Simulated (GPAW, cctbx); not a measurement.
# What bonds do to a routine refinement of K₂S

K₂S in the cubic space group Fm3̄m, a = 7.454 Å. X-ray intensities were simulated from a density by PBE in GPAW (a 450 eV cutoff and 5 × 5 × 5 k-points), with known thermal motion and noise (60,000 counts for the strongest reflection, and 1.5 % on top), and then refined in cctbx with spherical atoms, as is usual. The goodness of fit tells how far the misfit exceeds the noise, for three ranges of the data; d is the spacing of the reflecting planes.

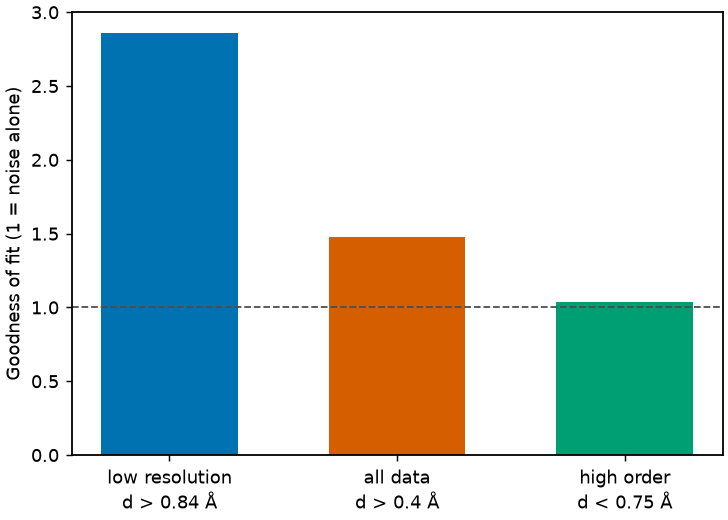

With the low-resolution data alone the goodness of fit is 2.9, with the high-order data 1.0. The shared and shifted outer electrons show at low angles; at high angles the cores do nearly all of the scattering, and they stay spherical. In all three fits the displacement parameters stay within 5 % or three standard uncertainties of the true ones.

Run times and hardware (K2S), on shared hosts:

| program | run | level | atoms | k-mesh | cutoff | hardware | runs | wall time |
| --- | --- | --- | --- | --- | --- | --- | --- | --- |
| GPAW | SCF and density | PBE | 3 | 5×5×5 | 450 eV | 4 MPI ranks of Arm Neoverse N1 | 1 | 9.2 s |
| cctbx | simulated reflections | – | – | – | – | 1 thread of Arm Neoverse N1 | 1 | 0.38 s |
| cctbx | refinement | – | – | – | – | 1 thread of Arm Neoverse N1 | 3 | 0.47 to 0.56 s each |

Each time is that of one step. Some steps read the files of earlier runs, which need not all be listed here.
